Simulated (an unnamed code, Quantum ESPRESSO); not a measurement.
# Evanescent states of SrHfO3, cubic perovskite type, lattice constant set to 3.915 Å, part 3 of 4

Wanted: the complex band structure of SrHfO3, cubic perovskite type, lattice constant set to 3.915 Å, as for a tunnel barrier.

Quantum ESPRESSO 7.5; plane-wave DFT, LDA, JTH PAW pseudopotentials; cross-check by the unnamed code with PAW datasets.

So far. Step 2 (Ground state): The run needed 11 iterations to bring the estimated error under 1e-09 Ry.

The structure was built from a prototype and need not be the compound's stable phase.

## 3. Complex band structure (continued)

Level of this step: complex band structure by pwcond; plane-wave DFT, LDA, JTH PAW pseudopotentials (Quantum ESPRESSO).

K across = (1/4, 0) in the cell's reciprocal vectors; values within 0.0025 1/Å of each other count once, columns are sorted by size at each energy, a dash where no further value was kept. Im kz of the slowest decaying states against energy, zero at the highest filled level of the SCF mesh:

```
energy (eV)  decay 1 (Å⁻¹)  decay 2 (Å⁻¹)  decay 3 (Å⁻¹)
     -2.040          0.087          0.264           0.36
     -1.530          0.137          0.268          0.489
     -1.020          0.045          0.415          0.443
     -0.510          0.324          0.536          0.554
      0.000          0.081          0.194          0.444
      0.510           0.18          0.329          0.483
      1.020          0.232          0.356          0.499
      1.530          0.268          0.357          0.502
      2.040          0.295          0.343          0.496
      2.550          0.315           0.48          0.674
      3.060          0.271          0.331          0.456
      3.570          0.204          0.342          0.421
      4.080          0.061          0.349          0.372
      4.420          0.329          0.352          0.485
```

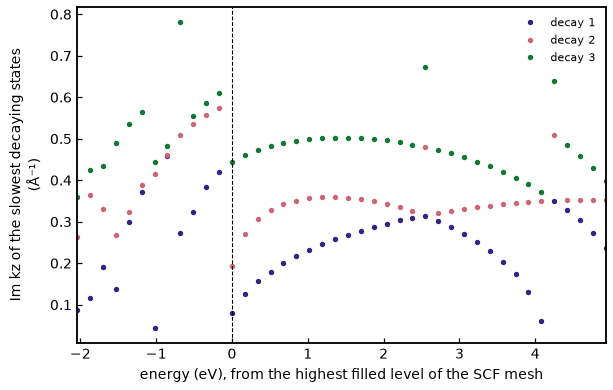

Im kz of the slowest decaying states against energy.

## 4. Complex band structure, with ewind = 1.0

How much does a setting matter? One run is repeated with a change.

File cbs.w.in:

```
&inputcond
  outdir = './out'
  prefixl = 'scf'
  band_file = 'cbs.w'
  ikind = 0
  ewind = 1.0
  epsproj = 1e-05
  nz1 = 7
  energy0 = 4.93
  denergy = -0.17
/
4
  0.00000000 0.00000000 1.00000000
  0.50000000 0.00000000 1.00000000
  0.50000000 0.50000000 1.00000000
  0.25000000 0.00000000 1.00000000
42
```

The run is started by

```
$ OMP_NUM_THREADS=1 mpirun -n 2 pwcond.x -in cbs.w.in > cbs.w.out
```

Output:

```text
[banner, memory and clock lines left out]
Program PWCOND v.7.5 starts
[citation notice left out]

[...]
./out/scf.save/
     file Sr.LDA_PW-JTH.UPF: wavefunction(s)  5S 0P 4D 0D renormalized
     file O.LDA_PW-JTH.UPF: wavefunction(s)  0S 2P 0P renormalized
     file Hf.LDA_PW-JTH.UPF: wavefunction(s)  5S 5P 6P 5D 0D renormalized

     IMPORTANT: XC functional enforced from input :
     Exchange-correlation= PW
                           (   1   4   0   0   0   0   0)
     Any further DFT definition will be discarded
     Please, verify this is what you really want

     Check: negative core charge=   -0.000002
     Reading collected, re-writing distributed wavefunctions

===== INPUT FILE containing the left lead =====

     GEOMETRY:

     lattice parameter (alat)  =       7.3983  a.u.
     the volume                =     404.9411 (a.u.)^3
     the cross section         =      54.7345 (a.u.)^2
     l of the unit cell        =       1.0000 (alat)
     number of atoms/cell      =            5
     number of atomic types    =            3

     crystal axes: (cart. coord. in units of alat)
               a(1) = (  1.0000  0.0000  0.0000 )
               a(2) = (  0.0000  1.0000  0.0000 )
               a(3) = (  0.0000  0.0000  1.0000 )

   Cartesian axes

     site n.     atom                  positions (alat units)
          1        Sr     tau(  1)=(  0.0000  0.0000  1.0000  )
          2        O      tau(  2)=(  0.5000  0.5000  1.0000  )
          3        Hf     tau(  3)=(  0.5000  0.5000  0.5000  )
          4        O      tau(  4)=(  0.5000  0.0000  0.5000  )
          5        O      tau(  5)=(  0.0000  0.5000  0.5000  )

     nr1s                      =           32
     nr2s                      =           32
     nr3s                      =           32
     nr1sx                     =           32
     nr2sx                     =           32
     nr3sx                     =           32
     nr1                       =           45
     nr2                       =           45
     nr3                       =           45
     nr1x                      =           45
     nr2x                      =           45
     nr3x                      =           45

 _______________________________
  Radii of nonlocal spheres:

     type       ibeta     ang. mom.          radius (alat units)
       Sr         1         0                    0.2971
       Sr         2         0                    0.2971
       Sr         3         1                    0.2971
       Sr         4         1                    0.2971
       Sr         5         2                    0.2971
       Sr         6         2                    0.2971
       O          1         0                    0.1910
       O          2         0                    0.1910
       O          3         1                    0.1910
       O          4         1                    0.1910
       Hf         1         0                    0.3237
       Hf         2         0                    0.3237
       Hf         3         1                    0.3237
       Hf         4         1                    0.3237
       Hf         5         2                    0.3237
       Hf         6         2                    0.3237
----- General information -----

----- Complex band structure calculation -----

     nrx                       =           32
     nry                       =           32
     nz1                       =            7

     energy0               =         4.9E+00
     denergy               =        -1.7E-01
     nenergy               =         42
     ecut2d                =         4.5E+01
     ewind                 =         1.0E+00
     epsproj               =         1.0E-05

     number of k_|| points=    4
                       cryst. coord.
        k(    1) = (   0.0000000   0.0000000), wk =   0.2500000
        k(    2) = (   0.5000000   0.0000000), wk =   0.2500000
        k(    3) = (   0.5000000   0.5000000), wk =   0.2500000
        k(    4) = (   0.2500000   0.0000000), wk =   0.2500000
----- Information about left lead -----

     nocros                   =           26
     noins                    =           34
     norb                     =           86
     norbf                    =           86
     nrz                      =           32

      iorb      type   ibeta   ang. mom.   m       position (alat)
        1        1       1        0        1   taunew(   1)=(  0.0000  0.0000  0.0000)
        2        1       2        0        1   taunew(   2)=(  0.0000  0.0000  0.0000)
[...]
86        2       4        1        3   taunew(  86)=(  0.5000  0.5000  1.0000)
 ngper, shell number =          193          29
 ngper, n2d =          193          81
---  E-Ef =    4.9300000  k =    0.0000000   0.0000000
---  ie =          1  ik =          1
 Nchannels of the left tip =            2
 Right moving states:
   k1(2pi/a)   k2(2pi/a)   E-Ef (eV)
   0.1990788  -0.0000000   4.9300000
   0.1990788  -0.0000000   4.9300000
 Left moving states:
   k1(2pi/a)   k2(2pi/a)   E-Ef (eV)
  -0.1990788   0.0000000   4.9300000
  -0.1990788   0.0000000   4.9300000

---  E-Ef =    4.7600000  k =    0.0000000   0.0000000
---  ie =          2  ik =          1
 Nchannels of the left tip =            2
 Right moving states:
   k1(2pi/a)   k2(2pi/a)   E-Ef (eV)
   0.1810536  -0.0000000   4.7600000
   0.1810536  -0.0000000   4.7600000
 Left moving states:
   k1(2pi/a)   k2(2pi/a)   E-Ef (eV)
  -0.1810536   0.0000000   4.7600000
  -0.1810536   0.0000000   4.7600000
[... further energies and points left out ...]
---  E-Ef =   -1.8700000  k =    0.2500000   0.0000000
---  ie =         41  ik =          4
 Nchannels of the left tip =            3
 Right moving states:
   k1(2pi/a)   k2(2pi/a)   E-Ef (eV)
  -0.0115789   0.0000000  -1.8700000
  -0.0491378   0.0000000  -1.8700000
  -0.2920660  -0.0000000  -1.8700000
 Left moving states:
   k1(2pi/a)   k2(2pi/a)   E-Ef (eV)
   0.0115789   0.0000000  -1.8700000
   0.0491378   0.0000000  -1.8700000
   0.2920659  -0.0000000  -1.8700000

---  E-Ef =   -2.0400000  k =    0.2500000   0.0000000
---  ie =         42  ik =          4
 Nchannels of the left tip =            2
 Right moving states:
   k1(2pi/a)   k2(2pi/a)   E-Ef (eV)
  -0.0830706   0.0000000  -2.0400000
  -0.1450801   0.0000000  -2.0400000
 Left moving states:
   k1(2pi/a)   k2(2pi/a)   E-Ef (eV)
   0.0830706   0.0000000  -2.0400000
   0.1450801   0.0000000  -2.0400000

[...]
```

The changed values were drawn from a wide range, not chosen for quality; the comparison shows what they did here together.

Beside the run it was changed from:

```
                                       quantity  this run  unchanged run  difference
peak of the smallest κ at the zone centre (Å⁻¹)     0.293          0.293           0
       peak of the smallest κ at (1/2, 0) (Å⁻¹)      0.33           0.33           0
```

The physical values in this table stay within 0.05 %.

## 5. Complex bands with pwcond.x, with ewind, epsproj = [0.1, 0.1]

Another try, with an input changed as a hurried user might.

File cbs.bad.in:

```
&inputcond
  outdir = './out'
  prefixl = 'scf'
  band_file = 'cbs.bad'
  ikind = 0
  ewind = 0.1
  epsproj = 0.1
  nz1 = 7
  energy0 = 4.93
  denergy = -0.17
/
4
  0.00000000 0.00000000 1.00000000
  0.50000000 0.00000000 1.00000000
  0.50000000 0.50000000 1.00000000
  0.25000000 0.00000000 1.00000000
42
```

The run is started by

```
$ OMP_NUM_THREADS=1 mpirun -n 2 pwcond.x -in cbs.bad.in > cbs.bad.out
```

Output:

```text
[banner, memory and clock lines left out]
Program PWCOND v.7.5 starts
[citation notice left out]

[...]
./out/scf.save/
     file Sr.LDA_PW-JTH.UPF: wavefunction(s)  5S 0P 4D 0D renormalized
     file O.LDA_PW-JTH.UPF: wavefunction(s)  0S 2P 0P renormalized
     file Hf.LDA_PW-JTH.UPF: wavefunction(s)  5S 5P 6P 5D 0D renormalized

     IMPORTANT: XC functional enforced from input :
     Exchange-correlation= PW
                           (   1   4   0   0   0   0   0)
     Any further DFT definition will be discarded
     Please, verify this is what you really want

     Check: negative core charge=   -0.000002
     Reading collected, re-writing distributed wavefunctions

===== INPUT FILE containing the left lead =====

     GEOMETRY:

     lattice parameter (alat)  =       7.3983  a.u.
     the volume                =     404.9411 (a.u.)^3
     the cross section         =      54.7345 (a.u.)^2
     l of the unit cell        =       1.0000 (alat)
     number of atoms/cell      =            5
     number of atomic types    =            3

     crystal axes: (cart. coord. in units of alat)
               a(1) = (  1.0000  0.0000  0.0000 )
               a(2) = (  0.0000  1.0000  0.0000 )
               a(3) = (  0.0000  0.0000  1.0000 )

   Cartesian axes

     site n.     atom                  positions (alat units)
          1        Sr     tau(  1)=(  0.0000  0.0000  1.0000  )
          2        O      tau(  2)=(  0.5000  0.5000  1.0000  )
          3        Hf     tau(  3)=(  0.5000  0.5000  0.5000  )
          4        O      tau(  4)=(  0.5000  0.0000  0.5000  )
          5        O      tau(  5)=(  0.0000  0.5000  0.5000  )

     nr1s                      =           32
     nr2s                      =           32
     nr3s                      =           32
     nr1sx                     =           32
     nr2sx                     =           32
     nr3sx                     =           32
     nr1                       =           45
     nr2                       =           45
     nr3                       =           45
     nr1x                      =           45
     nr2x                      =           45
     nr3x                      =           45

 _______________________________
  Radii of nonlocal spheres:

     type       ibeta     ang. mom.          radius (alat units)
       Sr         1         0                    0.2971
       Sr         2         0                    0.2971
       Sr         3         1                    0.2971
       Sr         4         1                    0.2971
       Sr         5         2                    0.2971
       Sr         6         2                    0.2971
       O          1         0                    0.1910
       O          2         0                    0.1910
       O          3         1                    0.1910
       O          4         1                    0.1910
       Hf         1         0                    0.3237
       Hf         2         0                    0.3237
       Hf         3         1                    0.3237
       Hf         4         1                    0.3237
       Hf         5         2                    0.3237
       Hf         6         2                    0.3237
----- General information -----

----- Complex band structure calculation -----

     nrx                       =           32
     nry                       =           32
     nz1                       =            7

     energy0               =         4.9E+00
     denergy               =        -1.7E-01
     nenergy               =         42
     ecut2d                =         4.5E+01
     ewind                 =         1.0E-01
     epsproj               =         1.0E-01

     number of k_|| points=    4
                       cryst. coord.
        k(    1) = (   0.0000000   0.0000000), wk =   0.2500000
        k(    2) = (   0.5000000   0.0000000), wk =   0.2500000
        k(    3) = (   0.5000000   0.5000000), wk =   0.2500000
        k(    4) = (   0.2500000   0.0000000), wk =   0.2500000
----- Information about left lead -----

     nocros                   =           26
     noins                    =           34
     norb                     =           86
     norbf                    =           86
     nrz                      =           32

      iorb      type   ibeta   ang. mom.   m       position (alat)
        1        1       1        0        1   taunew(   1)=(  0.0000  0.0000  0.0000)
        2        1       2        0        1   taunew(   2)=(  0.0000  0.0000  0.0000)
[...]
86        2       4        1        3   taunew(  86)=(  0.5000  0.5000  1.0000)
 ngper, shell number =          193          29
 ngper, n2d =          193          23
---  E-Ef =    4.9300000  k =    0.0000000   0.0000000
---  ie =          1  ik =          1
 Nchannels of the left tip =            2
 Right moving states:
   k1(2pi/a)   k2(2pi/a)   E-Ef (eV)
   0.1143554  -0.0000000   4.9300000
   0.1143554  -0.0000000   4.9300000
 Left moving states:
   k1(2pi/a)   k2(2pi/a)   E-Ef (eV)
  -0.1143554  -0.0000000   4.9300000
  -0.1143554  -0.0000000   4.9300000

---  E-Ef =    4.7600000  k =    0.0000000   0.0000000
---  ie =          2  ik =          1
 Nchannels of the left tip =            2
 Right moving states:
   k1(2pi/a)   k2(2pi/a)   E-Ef (eV)
   0.0889137  -0.0000000   4.7600000
   0.0889137  -0.0000000   4.7600000
 Left moving states:
   k1(2pi/a)   k2(2pi/a)   E-Ef (eV)
  -0.0889137  -0.0000000   4.7600000
  -0.0889137  -0.0000000   4.7600000
[... further energies and points left out ...]
---  E-Ef =   -1.8700000  k =    0.2500000   0.0000000
---  ie =         41  ik =          4
 Nchannels of the left tip =            2
 Right moving states:
   k1(2pi/a)   k2(2pi/a)   E-Ef (eV)
  -0.1774631   0.0000000  -1.8700000
  -0.2219856   0.0000000  -1.8700000
 Left moving states:
   k1(2pi/a)   k2(2pi/a)   E-Ef (eV)
   0.1774631  -0.0000000  -1.8700000
   0.2219856   0.0000000  -1.8700000

---  E-Ef =   -2.0400000  k =    0.2500000   0.0000000
---  ie =         42  ik =          4
 Nchannels of the left tip =            3
 Right moving states:
   k1(2pi/a)   k2(2pi/a)   E-Ef (eV)
  -0.0464169   0.0000000  -2.0400000
  -0.1965952   0.0000000  -2.0400000
  -0.2834009   0.0000000  -2.0400000
 Left moving states:
   k1(2pi/a)   k2(2pi/a)   E-Ef (eV)
   0.0464169   0.0000000  -2.0400000
   0.1965951  -0.0000000  -2.0400000
   0.2834009   0.0000000  -2.0400000

[...]
```

The run finished, but its numbers are not taken as the system's. The fault: a window of plane waves far too small, with a loose projection threshold.

(Part 3 of 4 ends here.)

[Logs are printed without paths, hosts, clocks, repeated set-up lines and the standing remarks that a program may print on its own settings, such as how far it seeks lower states.]

[Hosts, paths, dates, database ids (printed as entryN), source tags and the programs' standing remarks are cut or masked in the printed files.]

[Maps of the electrostatic potential energy from the unnamed code leave out the sawtooth potential of an applied field or a dipole correction, so their vacuum need not be flat; planar profiles and work functions include it.]
